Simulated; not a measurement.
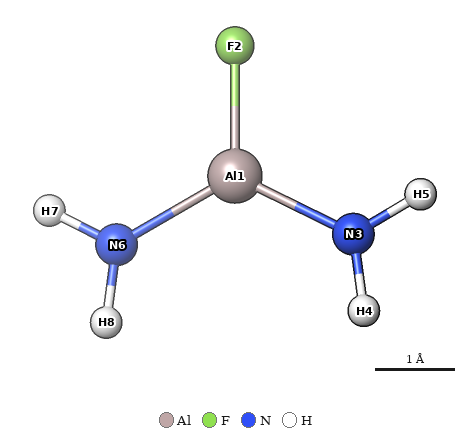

*The structure as given in the input (ball-and-stick view, seen at an oblique angle; atoms are numbered from 1 in the order of the input). Sticks mark near contacts.*

# Run report: AlN2H4F, molecular dynamics (part 1 of 3)

System: AlN2H4F.
Method: RKS BHLYP-D4/cc-pVDZ.

It belongs to a series of runs on one base structure; here: dynamics from the start. Figures and captions count atoms from 1; the log counts them from 0 in places.

## Input file
```yaml
crystal:
  periodic: [false, false, false]
  atoms:
    - { symbol: Al, position_ang: [-0.003304, 0.033777, -0.108988] }
    - { symbol: F, position_ang: [-0.01528, 0.144218, 1.567262] }
    - { symbol: "N", position_ang: [1.561013, 0.092808, -0.922937] }
    - { symbol: H, position_ang: [1.709081, 0.025121, -1.915494] }
    - { symbol: H, position_ang: [2.440367, 0.196726, -0.445034] }
    - { symbol: "N", position_ang: [-1.556833, -0.131347, -0.928629] }
    - { symbol: H, position_ang: [-2.442459, -0.170656, -0.452649] }
    - { symbol: H, position_ang: [-1.692586, -0.190647, -1.92353] }
basis:
  gaussian: { orbitals: cc-pVDZ }
hamiltonian:
  xc: { name: BHLYP }
  dispersion: d4
md:
  timestep: 0.5
  n_steps: 250
  ensemble: nvt_langevin
  temperature: 2000.0
  initial_velocities: maxwell_boltzmann
  seed: 29331
  friction: 0.01
```

Run on 2 threads of Intel Xeon (Granite Rapids), 32 GiB of memory available, shared host.

Launch command:
```bash
dft run input.yaml --threads 2 --pin off --max-ram 3072MiB --backend cpu --events-out ev --progress --plain --runs-dir out
```

## What the program printed
```
Engine: dft, x86_64-unknown-linux-gnu
Functional definition: BHLYP
  parameter a = 0.5
  exchange = (1 - a)*b88_x + a*exact_x
  correlation = lyp_c
853 factors; integrals over basis functions are off by at most 3.9e-4 eV
mean field evaluation 1: about -12351.2630 eV, gradient 6.9e1 eV
mean field evaluation 2: about -12350.1498 eV, gradient 7.2e1 eV
mean field evaluation 4: about -12360.2637 eV, gradient 4.4e-1 eV
mean field evaluation 8: about -12360.3269 eV, gradient 2.9e-2 eV
mean field -12360.32692320 eV, -454.2336362971 hartree, gradient 3.8e-5 eV, S^2 0.000000; 0 other end points of the search recorded, 0 dependent functions left out
the calculation of the forces begins
reference -12360.32708735 eV, -454.2336423296 hartree; 20, 20 occupied and 60, 60 virtual orbitals, 853 factors
md step     0: t =     0.00 fs  T =  1750.0 K  F+E_penalty+E_count = -12360.47658913 eV  E_kin = 1.809640 eV  (25 SCF iters)
these checks for a lower state are left out or cut short: starts, cluster_reference, orbital_swaps, neighbouring_geometries, increment
853 factors; integrals over basis functions are off by at most 3.9e-4 eV
mean field evaluation 16: about -12360.1813 eV, gradient 2.7e0 eV
mean field -12360.26502248 eV, -454.2313614876 hartree, gradient 2.6e-5 eV, S^2 0.000000; 0 other end points of the search recorded, 0 dependent functions left out
the calculation of the forces begins
reference -12360.26518510 eV, -454.2313674638 hartree; 20, 20 occupied and 60, 60 virtual orbitals, 853 factors
md step     1: t =     0.50 fs  T =  1665.1 K  F+E_penalty+E_count = -12360.41508414 eV  E_kin = 1.721870 eV  (30 SCF iters, 3 dispersion substeps)
[... from here on the SCF iterations and repeated set-up lines of each step are left out, up to the last step ...]
md step     2: t =     1.00 fs  T =  1578.7 K  F+E_penalty+E_count = -12360.25277838 eV  E_kin = 1.632502 eV  (29 SCF iters, 3 dispersion substeps)
md step     3: t =     1.50 fs  T =  1471.1 K  F+E_penalty+E_count = -12360.08157589 eV  E_kin = 1.521196 eV  (30 SCF iters, 3 dispersion substeps)
md step     4: t =     2.00 fs  T =  1435.1 K  F+E_penalty+E_count = -12360.01405899 eV  E_kin = 1.483982 eV  (30 SCF iters, 3 dispersion substeps)
md step     5: t =     2.50 fs  T =  1457.0 K  F+E_penalty+E_count = -12360.03917759 eV  E_kin = 1.506686 eV  (30 SCF iters, 3 dispersion substeps)
md step     6: t =     3.00 fs  T =  1451.4 K  F+E_penalty+E_count = -12360.07403176 eV  E_kin = 1.500861 eV  (30 SCF iters, 3 dispersion substeps)
md step     7: t =     3.50 fs  T =  1461.0 K  F+E_penalty+E_count = -12360.05756881 eV  E_kin = 1.510773 eV  (30 SCF iters, 3 dispersion substeps)
md step     8: t =     4.00 fs  T =  1340.4 K  F+E_penalty+E_count = -12359.96736065 eV  E_kin = 1.386070 eV  (30 SCF iters, 3 dispersion substeps)
md step     9: t =     4.50 fs  T =  1169.4 K  F+E_penalty+E_count = -12359.82662549 eV  E_kin = 1.209205 eV  (30 SCF iters, 3 dispersion substeps)
md step    10: t =     5.00 fs  T =  1024.8 K  F+E_penalty+E_count = -12359.68020970 eV  E_kin = 1.059745 eV  (30 SCF iters, 3 dispersion substeps)
md step    11: t =     5.50 fs  T =   901.4 K  F+E_penalty+E_count = -12359.56730699 eV  E_kin = 0.932147 eV  (30 SCF iters, 3 dispersion substeps)
md step    12: t =     6.00 fs  T =   844.9 K  F+E_penalty+E_count = -12359.50579059 eV  E_kin = 0.873700 eV  (31 SCF iters, 3 dispersion substeps)
md step    13: t =     6.50 fs  T =   788.0 K  F+E_penalty+E_count = -12359.50341419 eV  E_kin = 0.814819 eV  (31 SCF iters, 3 dispersion substeps)
md step    14: t =     7.00 fs  T =   885.7 K  F+E_penalty+E_count = -12359.56259172 eV  E_kin = 0.915889 eV  (31 SCF iters, 3 dispersion substeps)
md step    15: t =     7.50 fs  T =   919.1 K  F+E_penalty+E_count = -12359.66466155 eV  E_kin = 0.950415 eV  (31 SCF iters, 3 dispersion substeps)
md step    16: t =     8.00 fs  T =   926.1 K  F+E_penalty+E_count = -12359.78711388 eV  E_kin = 0.957702 eV  (27 SCF iters, 3 dispersion substeps)
md step    17: t =     8.50 fs  T =  1022.7 K  F+E_penalty+E_count = -12359.90852981 eV  E_kin = 1.057511 eV  (29 SCF iters, 3 dispersion substeps)
md step    18: t =     9.00 fs  T =  1022.7 K  F+E_penalty+E_count = -12359.99806452 eV  E_kin = 1.057589 eV  (29 SCF iters, 3 dispersion substeps)
md step    19: t =     9.50 fs  T =  1044.0 K  F+E_penalty+E_count = -12360.04103878 eV  E_kin = 1.079627 eV  (30 SCF iters, 3 dispersion substeps)
md step    20: t =    10.00 fs  T =  1105.7 K  F+E_penalty+E_count = -12360.01651458 eV  E_kin = 1.143388 eV  (31 SCF iters, 3 dispersion substeps)
md step    21: t =    10.50 fs  T =  1087.4 K  F+E_penalty+E_count = -12359.92253021 eV  E_kin = 1.124440 eV  (30 SCF iters, 3 dispersion substeps)
md step    22: t =    11.00 fs  T =  1040.4 K  F+E_penalty+E_count = -12359.81146192 eV  E_kin = 1.075900 eV  (31 SCF iters, 3 dispersion substeps)
md step    23: t =    11.50 fs  T =  1049.8 K  F+E_penalty+E_count = -12359.75111895 eV  E_kin = 1.085589 eV  (31 SCF iters, 3 dispersion substeps)
md step    24: t =    12.00 fs  T =   947.5 K  F+E_penalty+E_count = -12359.75096325 eV  E_kin = 0.979815 eV  (31 SCF iters, 3 dispersion substeps)
md step    25: t =    12.50 fs  T =  1034.0 K  F+E_penalty+E_count = -12359.78639120 eV  E_kin = 1.069283 eV  (31 SCF iters, 3 dispersion substeps)
md step    26: t =    13.00 fs  T =  1025.6 K  F+E_penalty+E_count = -12359.79421240 eV  E_kin = 1.060547 eV  (31 SCF iters, 3 dispersion substeps)
md step    27: t =    13.50 fs  T =  1025.3 K  F+E_penalty+E_count = -12359.73873481 eV  E_kin = 1.060281 eV  (31 SCF iters, 3 dispersion substeps)
md step    28: t =    14.00 fs  T =   922.3 K  F+E_penalty+E_count = -12359.62021545 eV  E_kin = 0.953754 eV  (32 SCF iters, 3 dispersion substeps)
md step    29: t =    14.50 fs  T =   721.4 K  F+E_penalty+E_count = -12359.47273637 eV  E_kin = 0.746021 eV  (32 SCF iters, 3 dispersion substeps)
md step    30: t =    15.00 fs  T =   566.9 K  F+E_penalty+E_count = -12359.34022130 eV  E_kin = 0.586246 eV  (32 SCF iters, 3 dispersion substeps)
md step    31: t =    15.50 fs  T =   549.7 K  F+E_penalty+E_count = -12359.25727681 eV  E_kin = 0.568474 eV  (33 SCF iters, 3 dispersion substeps)
md step    32: t =    16.00 fs  T =   590.2 K  F+E_penalty+E_count = -12359.23429384 eV  E_kin = 0.610310 eV  (33 SCF iters, 3 dispersion substeps)
md step    33: t =    16.50 fs  T =   577.8 K  F+E_penalty+E_count = -12359.26613878 eV  E_kin = 0.597479 eV  (33 SCF iters, 3 dispersion substeps)
md step    34: t =    17.00 fs  T =   712.3 K  F+E_penalty+E_count = -12359.34479951 eV  E_kin = 0.736539 eV  (27 SCF iters, 3 dispersion substeps)
md step    35: t =    17.50 fs  T =   851.2 K  F+E_penalty+E_count = -12359.45763588 eV  E_kin = 0.880170 eV  (31 SCF iters, 3 dispersion substeps)
md step    36: t =    18.00 fs  T =   974.3 K  F+E_penalty+E_count = -12359.58511527 eV  E_kin = 1.007513 eV  (31 SCF iters, 3 dispersion substeps)
md step    37: t =    18.50 fs  T =  1120.2 K  F+E_penalty+E_count = -12359.70370632 eV  E_kin = 1.158417 eV  (31 SCF iters, 3 dispersion substeps)
md step    38: t =    19.00 fs  T =  1130.3 K  F+E_penalty+E_count = -12359.77702200 eV  E_kin = 1.168783 eV  (32 SCF iters, 3 dispersion substeps)
md step    39: t =    19.50 fs  T =  1096.5 K  F+E_penalty+E_count = -12359.77944423 eV  E_kin = 1.133872 eV  (32 SCF iters, 3 dispersion substeps)
md step    40: t =    20.00 fs  T =  1080.2 K  F+E_penalty+E_count = -12359.70586182 eV  E_kin = 1.117061 eV  (32 SCF iters, 3 dispersion substeps)
md step    41: t =    20.50 fs  T =   978.9 K  F+E_penalty+E_count = -12359.59324649 eV  E_kin = 1.012267 eV  (32 SCF iters, 3 dispersion substeps)
md step    42: t =    21.00 fs  T =   857.7 K  F+E_penalty+E_count = -12359.51036705 eV  E_kin = 0.886897 eV  (32 SCF iters, 3 dispersion substeps)
md step    43: t =    21.50 fs  T =   841.8 K  F+E_penalty+E_count = -12359.49906797 eV  E_kin = 0.870537 eV  (32 SCF iters, 3 dispersion substeps)
md step    44: t =    22.00 fs  T =   831.8 K  F+E_penalty+E_count = -12359.52130940 eV  E_kin = 0.860183 eV  (33 SCF iters, 3 dispersion substeps)
md step    45: t =    22.50 fs  T =   979.1 K  F+E_penalty+E_count = -12359.52492490 eV  E_kin = 1.012473 eV  (32 SCF iters, 3 dispersion substeps)
md step    46: t =    23.00 fs  T =   889.0 K  F+E_penalty+E_count = -12359.48676846 eV  E_kin = 0.919329 eV  (31 SCF iters, 3 dispersion substeps)
md step    47: t =    23.50 fs  T =   798.9 K  F+E_penalty+E_count = -12359.40813734 eV  E_kin = 0.826097 eV  (31 SCF iters, 3 dispersion substeps)
md step    48: t =    24.00 fs  T =   677.3 K  F+E_penalty+E_count = -12359.31286673 eV  E_kin = 0.700378 eV  (31 SCF iters, 3 dispersion substeps)
md step    49: t =    24.50 fs  T =   645.5 K  F+E_penalty+E_count = -12359.22788128 eV  E_kin = 0.667526 eV  (32 SCF iters, 3 dispersion substeps)
md step    50: t =    25.00 fs  T =   656.7 K  F+E_penalty+E_count = -12359.15633173 eV  E_kin = 0.679067 eV  (32 SCF iters, 3 dispersion substeps)
md step    51: t =    25.50 fs  T =   622.7 K  F+E_penalty+E_count = -12359.10053326 eV  E_kin = 0.643973 eV  (27 SCF iters, 3 dispersion substeps)
md step    52: t =    26.00 fs  T =   580.5 K  F+E_penalty+E_count = -12359.06547579 eV  E_kin = 0.600234 eV  (32 SCF iters, 3 dispersion substeps)
md step    53: t =    26.50 fs  T =   602.7 K  F+E_penalty+E_count = -12359.06871579 eV  E_kin = 0.623250 eV  (32 SCF iters, 3 dispersion substeps)
md step    54: t =    27.00 fs  T =   741.3 K  F+E_penalty+E_count = -12359.13322317 eV  E_kin = 0.766551 eV  (32 SCF iters, 3 dispersion substeps)
md step    55: t =    27.50 fs  T =   868.9 K  F+E_penalty+E_count = -12359.25908004 eV  E_kin = 0.898475 eV  (31 SCF iters, 3 dispersion substeps)
md step    56: t =    28.00 fs  T =  1042.3 K  F+E_penalty+E_count = -12359.40383361 eV  E_kin = 1.077860 eV  (31 SCF iters, 3 dispersion substeps)
md step    57: t =    28.50 fs  T =  1037.0 K  F+E_penalty+E_count = -12359.49886271 eV  E_kin = 1.072358 eV  (31 SCF iters, 3 dispersion substeps)
md step    58: t =    29.00 fs  T =   988.9 K  F+E_penalty+E_count = -12359.47503893 eV  E_kin = 1.022643 eV  (31 SCF iters, 3 dispersion substeps)
md step    59: t =    29.50 fs  T =   834.6 K  F+E_penalty+E_count = -12359.33768132 eV  E_kin = 0.863026 eV  (31 SCF iters, 3 dispersion substeps)
md step    60: t =    30.00 fs  T =   815.7 K  F+E_penalty+E_count = -12359.19740772 eV  E_kin = 0.843489 eV  (32 SCF iters, 3 dispersion substeps)
md step    61: t =    30.50 fs  T =   768.0 K  F+E_penalty+E_count = -12359.19399127 eV  E_kin = 0.794212 eV  (32 SCF iters, 3 dispersion substeps)
md step    62: t =    31.00 fs  T =   940.3 K  F+E_penalty+E_count = -12359.37045627 eV  E_kin = 0.972391 eV  (32 SCF iters, 3 dispersion substeps)
md step    63: t =    31.50 fs  T =  1081.3 K  F+E_penalty+E_count = -12359.58140626 eV  E_kin = 1.118102 eV  (32 SCF iters, 3 dispersion substeps)
md step    64: t =    32.00 fs  T =  1203.9 K  F+E_penalty+E_count = -12359.69369614 eV  E_kin = 1.244938 eV  (31 SCF iters, 3 dispersion substeps)
md step    65: t =    32.50 fs  T =  1313.6 K  F+E_penalty+E_count = -12359.67755466 eV  E_kin = 1.358398 eV  (30 SCF iters, 3 dispersion substeps)
md step    66: t =    33.00 fs  T =  1183.7 K  F+E_penalty+E_count = -12359.57582127 eV  E_kin = 1.224037 eV  (31 SCF iters, 3 dispersion substeps)
md step    67: t =    33.50 fs  T =  1177.0 K  F+E_penalty+E_count = -12359.43890021 eV  E_kin = 1.217093 eV  (31 SCF iters, 3 dispersion substeps)
md step    68: t =    34.00 fs  T =  1004.7 K  F+E_penalty+E_count = -12359.31014261 eV  E_kin = 1.038931 eV  (31 SCF iters, 3 dispersion substeps)
md step    69: t =    34.50 fs  T =   910.7 K  F+E_penalty+E_count = -12359.22334425 eV  E_kin = 0.941693 eV  (27 SCF iters, 3 dispersion substeps)
md step    70: t =    35.00 fs  T =   887.9 K  F+E_penalty+E_count = -12359.18994451 eV  E_kin = 0.918180 eV  (32 SCF iters, 3 dispersion substeps)
md step    71: t =    35.50 fs  T =   905.2 K  F+E_penalty+E_count = -12359.22325398 eV  E_kin = 0.936082 eV  (32 SCF iters, 3 dispersion substeps)
md step    72: t =    36.00 fs  T =  1053.8 K  F+E_penalty+E_count = -12359.31838110 eV  E_kin = 1.089688 eV  (31 SCF iters, 3 dispersion substeps)
md step    73: t =    36.50 fs  T =  1161.1 K  F+E_penalty+E_count = -12359.46287960 eV  E_kin = 1.200716 eV  (30 SCF iters, 3 dispersion substeps)
md step    74: t =    37.00 fs  T =  1347.4 K  F+E_penalty+E_count = -12359.63898697 eV  E_kin = 1.393320 eV  (30 SCF iters, 3 dispersion substeps)
md step    75: t =    37.50 fs  T =  1630.7 K  F+E_penalty+E_count = -12359.78894696 eV  E_kin = 1.686303 eV  (30 SCF iters, 3 dispersion substeps)
md step    76: t =    38.00 fs  T =  1620.3 K  F+E_penalty+E_count = -12359.83068736 eV  E_kin = 1.675486 eV  (31 SCF iters, 3 dispersion substeps)
md step    77: t =    38.50 fs  T =  1521.9 K  F+E_penalty+E_count = -12359.71601824 eV  E_kin = 1.573818 eV  (30 SCF iters, 3 dispersion substeps)
md step    78: t =    39.00 fs  T =  1413.6 K  F+E_penalty+E_count = -12359.46536302 eV  E_kin = 1.461764 eV  (30 SCF iters, 3 dispersion substeps)
md step    79: t =    39.50 fs  T =  1204.8 K  F+E_penalty+E_count = -12359.24519815 eV  E_kin = 1.245812 eV  (30 SCF iters, 3 dispersion substeps)
md step    80: t =    40.00 fs  T =  1339.5 K  F+E_penalty+E_count = -12359.27804175 eV  E_kin = 1.385167 eV  (30 SCF iters, 3 dispersion substeps)
md step    81: t =    40.50 fs  T =  1583.4 K  F+E_penalty+E_count = -12359.52837170 eV  E_kin = 1.637406 eV  (30 SCF iters, 3 dispersion substeps)
md step    82: t =    41.00 fs  T =  1827.9 K  F+E_penalty+E_count = -12359.75021800 eV  E_kin = 1.890230 eV  (30 SCF iters, 3 dispersion substeps)
md step    83: t =    41.50 fs  T =  1942.3 K  F+E_penalty+E_count = -12359.80441060 eV  E_kin = 2.008480 eV  (30 SCF iters, 3 dispersion substeps)
md step    84: t =    42.00 fs  T =  1859.0 K  F+E_penalty+E_count = -12359.70468470 eV  E_kin = 1.922333 eV  (29 SCF iters, 3 dispersion substeps)
md step    85: t =    42.50 fs  T =  1634.5 K  F+E_penalty+E_count = -12359.52606313 eV  E_kin = 1.690234 eV  (30 SCF iters, 3 dispersion substeps)
md step    86: t =    43.00 fs  T =  1470.2 K  F+E_penalty+E_count = -12359.34327390 eV  E_kin = 1.520287 eV  (29 SCF iters, 3 dispersion substeps)
md step    87: t =    43.50 fs  T =  1326.7 K  F+E_penalty+E_count = -12359.19146242 eV  E_kin = 1.371945 eV  (27 SCF iters, 3 dispersion substeps)
md step    88: t =    44.00 fs  T =  1422.3 K  F+E_penalty+E_count = -12359.08319612 eV  E_kin = 1.470756 eV  (30 SCF iters, 3 dispersion substeps)
md step    89: t =    44.50 fs  T =  1446.3 K  F+E_penalty+E_count = -12359.03551253 eV  E_kin = 1.495624 eV  (29 SCF iters, 3 dispersion substeps)
md step    90: t =    45.00 fs  T =  1482.8 K  F+E_penalty+E_count = -12359.06016050 eV  E_kin = 1.533348 eV  (30 SCF iters, 3 dispersion substeps)
md step    91: t =    45.50 fs  T =  1553.6 K  F+E_penalty+E_count = -12359.15130983 eV  E_kin = 1.606549 eV  (30 SCF iters, 3 dispersion substeps)
md step    92: t =    46.00 fs  T =  1634.5 K  F+E_penalty+E_count = -12359.28788727 eV  E_kin = 1.690167 eV  (30 SCF iters, 3 dispersion substeps)
md step    93: t =    46.50 fs  T =  1845.2 K  F+E_penalty+E_count = -12359.45613564 eV  E_kin = 1.908115 eV  (29 SCF iters, 3 dispersion substeps)
md step    94: t =    47.00 fs  T =  1888.0 K  F+E_penalty+E_count = -12359.60136300 eV  E_kin = 1.952366 eV  (30 SCF iters, 3 dispersion substeps)
md step    95: t =    47.50 fs  T =  1800.9 K  F+E_penalty+E_count = -12359.62357992 eV  E_kin = 1.862268 eV  (30 SCF iters, 3 dispersion substeps)
md step    96: t =    48.00 fs  T =  1719.4 K  F+E_penalty+E_count = -12359.47493394 eV  E_kin = 1.778029 eV  (30 SCF iters, 3 dispersion substeps)
md step    97: t =    48.50 fs  T =  1623.8 K  F+E_penalty+E_count = -12359.25317583 eV  E_kin = 1.679135 eV  (30 SCF iters, 3 dispersion substeps)
md step    98: t =    49.00 fs  T =  1502.8 K  F+E_penalty+E_count = -12359.18149141 eV  E_kin = 1.554048 eV  (30 SCF iters, 3 dispersion substeps)
md step    99: t =    49.50 fs  T =  1709.6 K  F+E_penalty+E_count = -12359.34787206 eV  E_kin = 1.767822 eV  (29 SCF iters, 3 dispersion substeps)
md step   100: t =    50.00 fs  T =  1884.3 K  F+E_penalty+E_count = -12359.59375455 eV  E_kin = 1.948533 eV  (30 SCF iters, 3 dispersion substeps)
md step   101: t =    50.50 fs  T =  2103.4 K  F+E_penalty+E_count = -12359.73626010 eV  E_kin = 2.175033 eV  (30 SCF iters, 3 dispersion substeps)
md step   102: t =    51.00 fs  T =  2123.3 K  F+E_penalty+E_count = -12359.73189478 eV  E_kin = 2.195703 eV  (30 SCF iters, 3 dispersion substeps)
md step   103: t =    51.50 fs  T =  1920.3 K  F+E_penalty+E_count = -12359.63517466 eV  E_kin = 1.985789 eV  (30 SCF iters, 3 dispersion substeps)
md step   104: t =    52.00 fs  T =  1858.5 K  F+E_penalty+E_count = -12359.52397191 eV  E_kin = 1.921868 eV  (30 SCF iters, 3 dispersion substeps)
md step   105: t =    52.50 fs  T =  1774.0 K  F+E_penalty+E_count = -12359.43318800 eV  E_kin = 1.834470 eV  (30 SCF iters, 3 dispersion substeps)
md step   106: t =    53.00 fs  T =  1665.3 K  F+E_penalty+E_count = -12359.35349851 eV  E_kin = 1.722071 eV  (26 SCF iters, 3 dispersion substeps)
md step   107: t =    53.50 fs  T =  1620.9 K  F+E_penalty+E_count = -12359.28315306 eV  E_kin = 1.676142 eV  (29 SCF iters, 3 dispersion substeps)
md step   108: t =    54.00 fs  T =  1560.5 K  F+E_penalty+E_count = -12359.24056976 eV  E_kin = 1.613678 eV  (30 SCF iters, 3 dispersion substeps)
md step   109: t =    54.50 fs  T =  1658.7 K  F+E_penalty+E_count = -12359.25195550 eV  E_kin = 1.715194 eV  (30 SCF iters, 3 dispersion substeps)
md step   110: t =    55.00 fs  T =  1684.2 K  F+E_penalty+E_count = -12359.31845472 eV  E_kin = 1.741596 eV  (31 SCF iters, 3 dispersion substeps)
md step   111: t =    55.50 fs  T =  1936.3 K  F+E_penalty+E_count = -12359.42553498 eV  E_kin = 2.002254 eV  (31 SCF iters, 3 dispersion substeps)
md step   112: t =    56.00 fs  T =  1881.9 K  F+E_penalty+E_count = -12359.51508790 eV  E_kin = 1.946059 eV  (31 SCF iters, 3 dispersion substeps)
md step   113: t =    56.50 fs  T =  1801.7 K  F+E_penalty+E_count = -12359.50261680 eV  E_kin = 1.863149 eV  (31 SCF iters, 3 dispersion substeps)
md step   114: t =    57.00 fs  T =  1707.1 K  F+E_penalty+E_count = -12359.35644715 eV  E_kin = 1.765268 eV  (31 SCF iters, 3 dispersion substeps)
md step   115: t =    57.50 fs  T =  1598.8 K  F+E_penalty+E_count = -12359.13041950 eV  E_kin = 1.653335 eV  (32 SCF iters, 3 dispersion substeps)
md step   116: t =    58.00 fs  T =  1531.3 K  F+E_penalty+E_count = -12358.99426926 eV  E_kin = 1.583506 eV  (32 SCF iters, 3 dispersion substeps)
md step   117: t =    58.50 fs  T =  1598.0 K  F+E_penalty+E_count = -12359.05875131 eV  E_kin = 1.652418 eV  (31 SCF iters, 3 dispersion substeps)
md step   118: t =    59.00 fs  T =  1966.3 K  F+E_penalty+E_count = -12359.24250493 eV  E_kin = 2.033266 eV  (32 SCF iters, 3 dispersion substeps)
md step   119: t =    59.50 fs  T =  2147.1 K  F+E_penalty+E_count = -12359.38590609 eV  E_kin = 2.220242 eV  (32 SCF iters, 3 dispersion substeps)
md step   120: t =    60.00 fs  T =  2183.2 K  F+E_penalty+E_count = -12359.41907287 eV  E_kin = 2.257618 eV  (32 SCF iters, 3 dispersion substeps)
md step   121: t =    60.50 fs  T =  2138.3 K  F+E_penalty+E_count = -12359.37674220 eV  E_kin = 2.211122 eV  (32 SCF iters, 3 dispersion substeps)
md step   122: t =    61.00 fs  T =  2003.2 K  F+E_penalty+E_count = -12359.30149176 eV  E_kin = 2.071455 eV  (31 SCF iters, 3 dispersion substeps)
md step   123: t =    61.50 fs  T =  1808.7 K  F+E_penalty+E_count = -12359.24413606 eV  E_kin = 1.870325 eV  (27 SCF iters, 3 dispersion substeps)
md step   124: t =    62.00 fs  T =  1785.2 K  F+E_penalty+E_count = -12359.22680723 eV  E_kin = 1.846033 eV  (32 SCF iters, 3 dispersion substeps)
md step   125: t =    62.50 fs  T =  1731.9 K  F+E_penalty+E_count = -12359.22614164 eV  E_kin = 1.790938 eV  (31 SCF iters, 3 dispersion substeps)
```
